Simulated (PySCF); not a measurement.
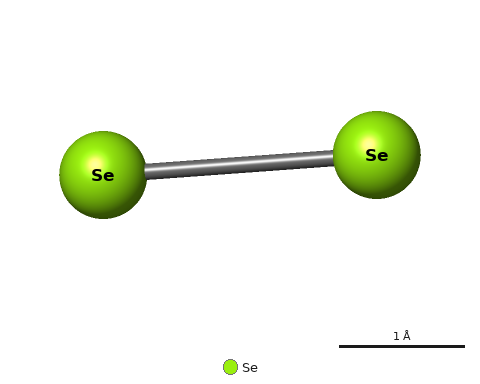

A diatomic species, drawn at its MP2/STO-3G (UHF) bond length. The species is neutral and a spin triplet. Singly occupied orbitals: π↑↑. Program: PySCF 2.14.0; non-relativistic.

Give the equilibrium distance and the harmonic wavenumber with CAM-B3LYP/STO-3G (UKS); M06-2X/STO-3G (UKS); MP2/STO-3G (UHF).

The species is Se₂.

```tsv
level	r_e (Å)	ω_e (cm⁻¹)
CAM-B3LYP/STO-3G (UKS)	2.177	451
M06-2X/STO-3G (UKS)	2.176	454
MP2/STO-3G (UHF)	2.221	406
```

The run warned: fragment energies failed.
